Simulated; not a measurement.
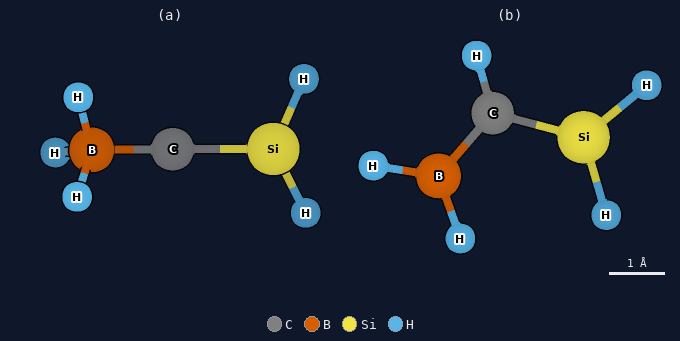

The structure of CH5BSi before (left) and after (right) a relaxation, at one scale.

The picture is a ball-and-stick view, seen at a tilt.

Method: RKS PBE-D4/def2-SVP. Settings: force threshold 0.03 eV/Å; at most 250 steps.

Question: Summarise the run.

Answer: An H atom moves most after the best rigid fit: 1.46 Å. By element the largest moves are H 1.46 Å, C 0.78 Å, Si 0.61 Å, B 0.51 Å. Among the contacts that change: B–H 1.150 → 2.323 Å, C–H 2.163 → 1.104 Å, C–Si 1.864 → 1.739 Å, B–H 1.150 → 1.222 Å. New bonds form, among them: C–H (2.16 → 1.10 Å). Bonds break, among them: B–H (1.15 → 2.32 Å). Bond angles that change, for instance: B–C–Si 163.2° → 115.9°, C–Si–H 110.2° → 125.7°, C–Si–H 110.5° → 121.2°. After 22 geometry steps the energy has fallen by 309.8 kJ/mol. Largest force component: 3.1 eV/Å at the start, 0.022 eV/Å at the end. The run took 20 s on 2 threads of Intel Xeon Platinum 8223CL @ 3.00GHz, on a shared host.
